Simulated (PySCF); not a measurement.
```xyz
4
charge 0, multiplicity 1
Cl   -1.2381   -1.7256   -0.3310
Ga   -0.0103   -0.0201   -0.0100
Br    1.2049    0.8121   -1.7258
Br    0.0593    0.9099    2.0485
```

Describe the molecule in this file.

Formula GaBr₂Cl. SMILES: `[Cl][Ga]([Br])[Br]`. This geometry has C2v symmetry. All atoms lie on one plane. Coordination: 1 Ga trigonal planar.

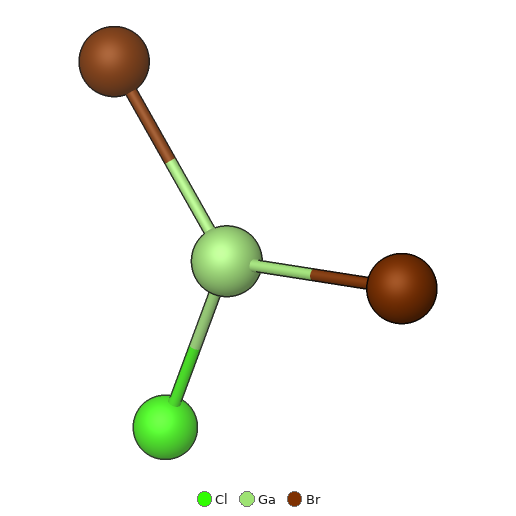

Simulated data, not a measurement (program: PySCF).

Cost: the PySCF run behind this (4 atoms in its input) took 5.4 s of wall time on one thread of Arm Neoverse V1, with a peak memory of 0.41 GiB. The host was shared, so the time is rough.
